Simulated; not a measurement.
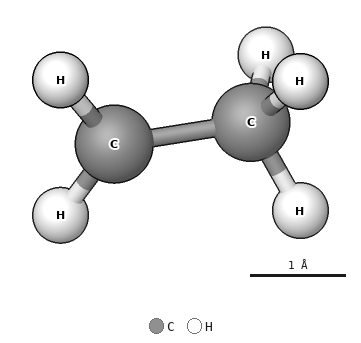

Figure 1. The structure (ball-and-stick view, seen at an oblique angle). Bond lengths as drawn: C–C 1.48 Å and C–H 1.09 to 1.11 Å.

# Single-point calculation, with input and output: C$_{2}$H$_{5}$

C$_{2}$H$_{5}$, multiplicity 2, computed with PBE/def2-TZVPP, UKS.

The geometry was optimised with PBE0/def2-SVP.

### The input
```yaml
crystal:
  periodic: [false, false, false]
  atoms:
    - {symbol: C, position_ang: [-0.365917, 0.126638, -0.671526]}
    - {symbol: C, position_ang: [0.091349, -0.172809, 0.705748]}
    - {symbol: H, position_ang: [0.091327, -0.545306, -1.415521]}
    - {symbol: H, position_ang: [-1.463755, 0.006406, -0.780496]}
    - {symbol: H, position_ang: [-0.140379, 1.163919, -0.966975]}
    - {symbol: H, position_ang: [0.068775, 0.593379, 1.484952]}
    - {symbol: H, position_ang: [0.311500, -1.197826, 1.014918]}
basis:
  gaussian:
    orbitals: def2-TZVPP
magnetization:
  spin_polarized: true
  initial_magnetization: 1
hamiltonian:
  xc: {name: PBE}
```

Launched with:
```bash
dft run in.yaml --threads 1 --pin off --max-ram 3480MiB --events-out events.jsonl --progress --plain --runs-dir runs
```

### What the program printed
```
Functional definition: PBE
  name "PBE"
  parameter kappa = 0.804
  parameter beta = 0.06672455060314922
  exchange = pbe_x(kappa = kappa, mu = beta*pi^2/3)
  correlation = pbe_c(beta = beta)
655 factors; their error is unknown
mean field evaluation 1: about -2142.8325 eV, gradient 4.2e1 eV
mean field evaluation 2: about -2130.8541 eV, gradient 6.1e1 eV
mean field evaluation 4: about -2151.4995 eV, gradient 1.8e0 eV
mean field evaluation 8: about -2151.4958 eV, gradient 5.1e-2 eV
mean field -2151.49579710 eV, -79.0660122072 hartree, gradient 6.6e-5 eV, S^2 0.753783; 0 other end points of the search recorded, 0 dependent functions left out
reference -2151.49583194 eV, -79.0660134874 hartree; 9, 8 occupied and 123, 124 virtual orbitals, 655 factors
Total energy: -2151.49583194 eV, -79.0660134874 hartree
```

### Summary

| quantity | value |
| --- | --- |
| outcome | converged |
| total energy | −79.066013 hartree |
| basis functions | 132 |
| ⟨S²⟩ | 0.754 |
| SCF solution under orbital rotations | stable |
| hardware | 1 thread of Arm Neoverse V1, 24 GiB of memory available, shared host |
| wall time | 2.3 s |
| peak memory | 0.13 GiB |
